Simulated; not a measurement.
# Electron transmission: linear Cu chain; one atom moved sideways, not relaxed

The transmission of a linear Cu chain; one atom moved sideways, not relaxed, at zero bias (RPBE). The grey steps count the channels that the perfect lead has open at each energy, the most that could pass. Both spins are treated alike.

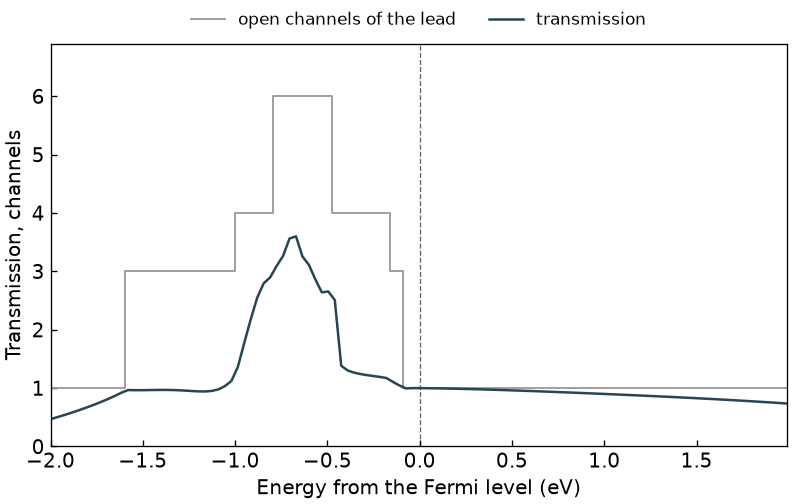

At the Fermi level the lead offers one channel for each spin, of which 1.000 gets through. That makes a conductance of 1.000 G₀ (G₀ = 2e²/h). From −0.1 to 0.6 eV over 95 % of what the lead offers passes. The leads are straight, evenly spaced chains, which a free chain of such atoms needn't be. Between the leads the chain isn't straight: an atom stands 1.2 Å off the axis.

Unless a measurement is named, the values are calculated.

Measured cost: 67 s on 4 threads of Arm Neoverse V2, shared host (SCF, transmission and DOS, RPBE, Cu, 13 atoms, k-mesh 1×1×4, cutoff 420 eV).
